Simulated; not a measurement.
**Geometry relaxation, with input and output: AlZrH₄ClO₂F₂ (part 1 of 2)**

System: AlZrH₄ClO₂F₂.
Method: RKS PBE/def2-SVP.

The input holds or restrains some coordinates. It belongs to a series of runs on one base structure; here: pulled along the bonds that form and break, towards end A.

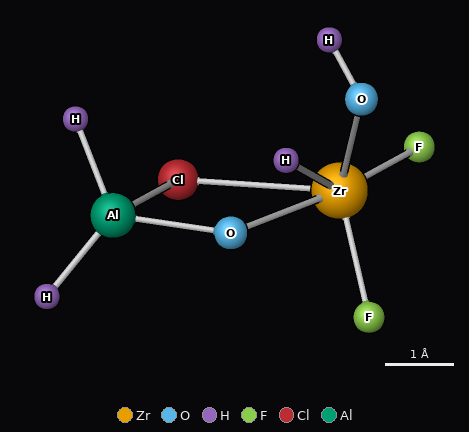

The input geometry (ball-and-stick view, seen at a tilt). Sticks mark near contacts.

The input
```yaml
crystal:
  periodic: [false, false, false]
  atoms:
    - { symbol: Zr, position_ang: [0.0, 0.0, 0.0] }
    - { symbol: O, position_ang: [0.0, 0.0, 2.42] }
    - { symbol: H, position_ang: [-0.9095, -0.2814, 2.7571] }
    - { symbol: F, position_ang: [1.8671, 0.0, -0.6593] }
    - { symbol: F, position_ang: [-0.9326, 1.6157, -0.6593] }
    - { symbol: Cl, position_ang: [-1.1869, -2.0563, -0.8392] }
    - { symbol: O, position_ang: [0.8819, -2.069, 0.7473] }
    - { symbol: Al, position_ang: [0.0975, -3.6518, 0.5287] }
    - { symbol: H, position_ang: [0.866, -4.8126, -0.1751] }
    - { symbol: H, position_ang: [-1.3586, -3.8781, 1.041] }
    - { symbol: H, position_ang: [0.5431, -1.2742, 1.9506] }
basis:
  gaussian: { orbitals: def2-SVP }
hamiltonian:
  xc: pbe
relax:
  f_tol: 0.15
  max_steps: 25
  restrain:
    - { distance: [0, 6], at: 3.27, k: 30.0 }
    - { distance: [10, 1], at: 2.21, k: 30.0 }
    - { distance: [0, 1], at: 2.07, k: 30.0 }
    - { distance: [10, 6], at: 1.01, k: 30.0 }
```

Launch command:
```bash
dft run input.yaml --threads 4 --pin off --max-ram 5120MiB --backend cpu --events-out ev --progress --plain --runs-dir out
```

What the program printed
```
The last accepted step is kept in [file] (removed where the run ends without a failure and the disk answers)
Engine: dft, aarch64-unknown-linux-gnu
Functional definition: PBE
  parameter kappa = 0.804
  parameter beta = 0.06672455060314922
  exchange = pbe_x(kappa = kappa, mu = beta*pi^2/3)
  correlation = pbe_c(beta = beta)
1480 factors; their error is unknown
mean field evaluation 1: about -29952.4281 eV, gradient 9.3e1 eV
mean field evaluation 2: about -29525.7968 eV, gradient 3.5e2 eV
mean field evaluation 4: about -29961.0213 eV, gradient 6.2e1 eV
mean field evaluation 8: about -29968.8514 eV, gradient 2.3e0 eV
mean field evaluation 16: about -29968.8041 eV, gradient 1.8e-3 eV
mean field -29968.80412153 eV, -1101.3332378813 hartree, gradient 3.7e-5 eV, S^2 0.000000; 0 other end points of the search recorded, 0 dependent functions left out
the calculation of the forces begins
reference -29968.80420294 eV, -1101.3332408729 hartree; 40, 40 occupied and 103, 103 virtual orbitals, 1480 factors
relax step   1: F+E_penalty+E_count = -29968.80412153 eV  Δ(F+E_penalty+E_count) = +0.000e0 eV  max|allowed force component| = 3.240e0 eV/Å  E_restraint = 25.70135689 eV  max|allowed force component, restraints' pulls added| = 2.722e1 eV/Å  Δτ_max = 0.0000 Å  (33 SCF iters, accepted)
  distance Zr 0 - O 6 = 2.3700 Å
  distance H 10 - O 1 = 1.4625 Å
  distance Zr 0 - O 1 = 2.4200 Å
  distance H 10 - O 6 = 1.4814 Å
these checks for a lower state are left out or cut short: starts, cluster_reference, orbital_swaps, neighbouring_geometries, increment
1480 factors; their error is unknown
mean field -29969.21626829 eV, -1101.3483839954 hartree, gradient 2.4e-5 eV, S^2 0.000000; 0 other end points of the search recorded, 0 dependent functions left out
[... from here on the field's lines of each further geometry are left out, up to the last ...]
relax step   2: F+E_penalty+E_count = -29969.21626829 eV  Δ(F+E_penalty+E_count) = -4.121e-1 eV  max|allowed force component| = 3.941e0 eV/Å  E_restraint = 11.19373750 eV  max|allowed force component, restraints' pulls added| = 1.942e1 eV/Å  Δτ_max = 0.1917 Å  (38 SCF iters, accepted)
relax step   3: F+E_penalty+E_count = -29969.94784256 eV  Δ(F+E_penalty+E_count) = -7.316e-1 eV  max|allowed force component| = 5.025e0 eV/Å  E_restraint = 3.55718815 eV  max|allowed force component, restraints' pulls added| = 8.237e0 eV/Å  Δτ_max = 0.1948 Å  (38 SCF iters, accepted)
relax step   4: F+E_penalty+E_count = -29970.57970114 eV  Δ(F+E_penalty+E_count) = -6.319e-1 eV  max|allowed force component| = 3.870e0 eV/Å  E_restraint = 0.63980504 eV  max|allowed force component, restraints' pulls added| = 4.916e0 eV/Å  Δτ_max = 0.1947 Å  (37 SCF iters, accepted)
relax step   5: F+E_penalty+E_count = -29971.13291174 eV  Δ(F+E_penalty+E_count) = -5.532e-1 eV  max|allowed force component| = 1.906e0 eV/Å  E_restraint = 0.07414306 eV  max|allowed force component, restraints' pulls added| = 1.315e0 eV/Å  Δτ_max = 0.1945 Å  (36 SCF iters, accepted)
relax step   6: F+E_penalty+E_count = -29971.33280916 eV  Δ(F+E_penalty+E_count) = -1.999e-1 eV  max|allowed force component| = 1.705e0 eV/Å  E_restraint = 0.05607982 eV  max|allowed force component, restraints' pulls added| = 6.413e-1 eV/Å  Δτ_max = 0.1999 Å  (34 SCF iters, accepted)
relax step   7: F+E_penalty+E_count = -29971.40605175 eV  Δ(F+E_penalty+E_count) = -7.324e-2 eV  max|allowed force component| = 1.997e0 eV/Å  E_restraint = 0.05099400 eV  max|allowed force component, restraints' pulls added| = 4.868e-1 eV/Å  Δτ_max = 0.1998 Å  (36 SCF iters, accepted)
relax step   8: F+E_penalty+E_count = -29971.43862929 eV  Δ(F+E_penalty+E_count) = -3.258e-2 eV  max|allowed force component| = 1.866e0 eV/Å  E_restraint = 0.04822164 eV  max|allowed force component, restraints' pulls added| = 6.204e-1 eV/Å  Δτ_max = 0.1725 Å  (31 SCF iters, accepted)
relax step   9: F+E_penalty+E_count = -29971.47857838 eV  Δ(F+E_penalty+E_count) = -3.995e-2 eV  max|allowed force component| = 1.864e0 eV/Å  E_restraint = 0.05414534 eV  max|allowed force component, restraints' pulls added| = 1.810e-1 eV/Å  Δτ_max = 0.1801 Å  (30 SCF iters, accepted)
relax step  10: F+E_penalty+E_count = -29971.48748936 eV  Δ(F+E_penalty+E_count) = -8.911e-3 eV  max|allowed force component| = 1.905e0 eV/Å  E_restraint = 0.05427349 eV  max|allowed force component, restraints' pulls added| = 3.219e-1 eV/Å  Δτ_max = 0.1130 Å  (31 SCF iters, accepted)
relax step  11: F+E_penalty+E_count = -29971.47578805 eV  Δ(F+E_penalty+E_count) = +1.170e-2 eV  max|allowed force component| = 1.834e0 eV/Å  E_restraint = 0.05517724 eV  max|allowed force component, restraints' pulls added| = 9.958e-1 eV/Å  Δτ_max = 0.1847 Å  (32 SCF iters, rejected (line search))
relax step  12: F+E_penalty+E_count = -29971.49396813 eV  Δ(F+E_penalty+E_count) = -6.479e-3 eV  max|allowed force component| = 1.863e0 eV/Å  E_restraint = 0.05428515 eV  max|allowed force component, restraints' pulls added| = 6.451e-2 eV/Å  Δτ_max = 0.0924 Å  (31 SCF iters, accepted)
relax step  13: F+E_penalty+E_count = -29971.49327641 eV  Δ(F+E_penalty+E_count) = +6.917e-4 eV  max|allowed force component| = 1.837e0 eV/Å  E_restraint = 0.05433932 eV  max|allowed force component, restraints' pulls added| = 3.724e-1 eV/Å  Δτ_max = 0.0984 Å  (29 SCF iters, rejected (line search))
the calculation of the forces begins
reference -29971.49585127 eV, -1101.4321571247 hartree; 40, 40 occupied and 103, 103 virtual orbitals, 1480 factors
relax step  14: F+E_penalty+E_count = -29971.49576732 eV  Δ(F+E_penalty+E_count) = -1.799e-3 eV  max|allowed force component| = 1.853e0 eV/Å  E_restraint = 0.05431074 eV  max|allowed force component, restraints' pulls added| = 5.423e-2 eV/Å  Δτ_max = 0.0474 Å  (30 SCF iters, accepted)
  distance Zr 0 - O 6 = 3.2486 Å
  distance H 10 - O 1 = 2.2130 Å
  distance Zr 0 - O 1 = 2.0172 Å
  distance H 10 - O 6 = 0.9908 Å
1480 factors; their error is unknown
mean field evaluation 128: about -29971.5477 eV, gradient 1.7e0 eV
```

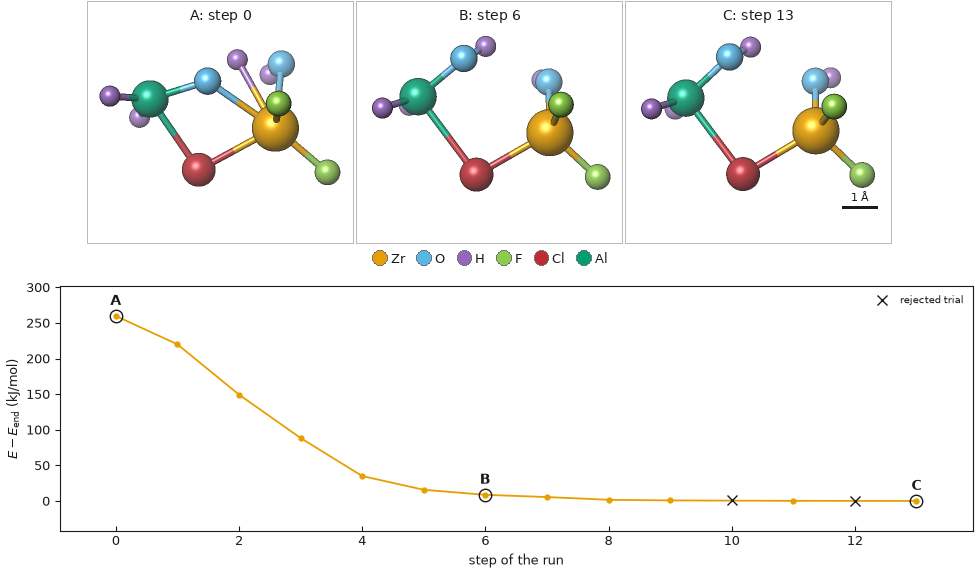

Frames of the restrained relaxation (ball-and-stick view, seen at a tilt) above the curves, on which the letters mark them (the first geometry is step 0 here and step 1 in the log).

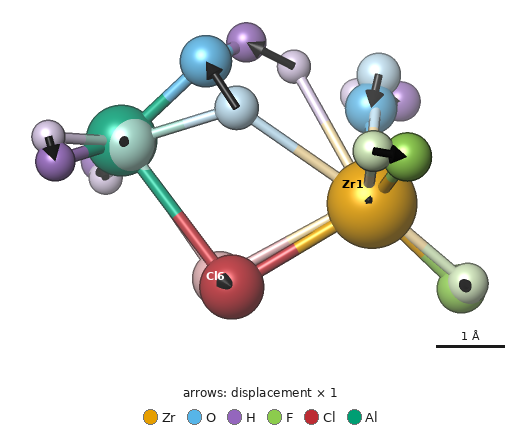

Start (faint) and end (solid) with the displacements as black arrows, at true length (ball-and-stick view, seen at a tilt). The two geometries are laid on each other by the best rigid fit. O7 moves most after the best rigid fit: 0.85 Å. Largest moves by element: O 0.85 Å, H 0.80 Å, F 0.53 Å, Cl 0.44 Å, Al 0.13 Å, Zr 0.10 Å. Among the contacts that change: Zr1–O7 2.370 → 3.249 Å, Zr1–H11 2.392 → 3.121 Å, O7–H11 1.481 → 0.991 Å, Zr1–O2 2.420 → 2.017 Å. New bonds form: O7–H11 (1.48 → 0.99 Å). Bonds break: Zr1–H11 (2.39 → 3.12 Å), Zr1–O7 (2.37 → 3.25 Å). Among the angles that change: Zr1–O2–H3 109.5° → 134.7°, Cl6–Al8–H9 119.2° → 96.1°, Cl6–Al8–O7 73.9° → 94.3°. The energy falls by 259.7 kJ/mol in 13 geometry steps. Largest force component: 3.2 eV/Å at the start, 1.9 eV/Å at the end. The line search rejected the trial steps at points 10, 12 (counted from 0) and went back. (Atoms are counted from 1 in the order of the input.)

```
mean field -29971.49576732 eV, -1101.4321540395 hartree, gradient 1.4e-5 eV, S^2 0.000000; 1 other end points of the search recorded, 0 dependent functions left out
the calculation of the forces begins
reference -29971.49585127 eV, -1101.4321571247 hartree; 40, 40 occupied and 103, 103 virtual orbitals, 1480 factors
Total energy: -29971.49585127 eV, -1101.4321571247 hartree
Atom 0 at    -0.046963     0.082663    -0.046004 Å, force     0.112097    -0.652257     1.852728 eV/Å
Atom 1 at    -0.218474    -0.073188     1.957869 Å, force     0.043523     0.228853    -1.523770 eV/Å
Atom 2 at    -0.775381     0.355326     2.633840 Å, force     0.051553    -0.020670    -0.050226 eV/Å
Atom 3 at     1.718835     0.525049    -0.589762 Å, force    -0.009364     0.005614    -0.002471 eV/Å
Atom 4 at    -1.145533     1.534434    -0.578895 Å, force     0.001430    -0.001235     0.001066 eV/Å
Atom 5 at    -0.974973    -1.859646    -1.162756 Å, force     0.000326    -0.006011    -0.002088 eV/Å
Atom 6 at     1.155341    -2.592709     1.350600 Å, force    -0.434810     0.857710     0.160436 eV/Å
Atom 7 at     0.025545    -3.715087     0.604258 Å, force     0.005842    -0.001685     0.004887 eV/Å
Atom 8 at     0.674128    -4.664426    -0.496957 Å, force     0.000620     0.002947    -0.001177 eV/Å
Atom 9 at    -1.367170    -3.978492     1.350926 Å, force    -0.003002    -0.000306    -0.005274 eV/Å
Atom 10 at     0.822644    -2.021623     2.088682 Å, force     0.231785    -0.412961    -0.434110 eV/Å
Dipole moment:    -0.365540     0.597127     0.379764 e Å
```

Trajectory as extended XYZ (Å, eV, eV/Å), 14 frames, from step=1 to step=14
```
11
Properties=species:S:1:pos:R:3:forces:R:3 step=1 energy=-29968.80412
Zr    0.0000    0.0000    0.0000    2.5199  -2.2481   1.0077
O     0.0000    0.0000    2.4200   -0.5312  -1.8439  -2.4787
H    -0.9095   -0.2814    2.7571    1.0929   0.3477  -0.3357
F     1.8671    0.0000   -0.6593   -2.1911   0.7863   0.3940
F    -0.9326    1.6157   -0.6593    0.5981  -1.3154   0.5587
Cl   -1.1869   -2.0563   -0.8392   -1.1326   1.4950  -1.4757
O     0.8819   -2.0690    0.7473   -0.4860   2.8060   3.2395
Al    0.0975   -3.6518    0.5287   -0.0236   0.7298  -0.2196
H     0.8660   -4.8126   -0.1751    0.4077  -0.2754  -0.1850
H    -1.3586   -3.8781    1.0410   -0.3663  -0.3919   0.8169
H     0.5431   -1.2742    1.9506    0.1121  -0.0901  -1.3221
11
Properties=species:S:1:pos:R:3:forces:R:3 step=2 energy=-29969.21627
Zr   -0.0349    0.1273    0.0339    2.9903  -3.9409   2.0164
O    -0.0519    0.0940    2.3492   -0.9640  -0.9458  -2.6526
H    -0.9011   -0.2771    2.7546    1.0674   0.6099  -0.5239
F     1.8376    0.0108   -0.6529   -2.4048   0.8649   0.6361
F    -0.9375    1.6224   -0.6608   -0.2797   0.3715  -0.1592
Cl   -1.1953   -2.0351   -0.8522   -0.3733   1.8258  -0.7807
O     0.9472   -2.1708    0.8958   -0.8354   3.7948   3.7215
Al    0.0891   -3.6586    0.5236   -0.2501   0.3529  -0.0648
H     0.8702   -4.8159   -0.1770    0.3498  -0.2180  -0.2561
H    -1.3629   -3.8827    1.0505   -0.3883  -0.4041   0.7103
H     0.6075   -1.4221    1.8471    1.0881  -2.3110  -2.6471
```

Cost: the PBE/def2-SVP relaxation behind this (11 atoms in its input) took 41 s of wall time on 4 threads of Arm Neoverse V1, with a peak memory of 0.22 GiB. The host was shared, so the time is rough. The program was a development build.
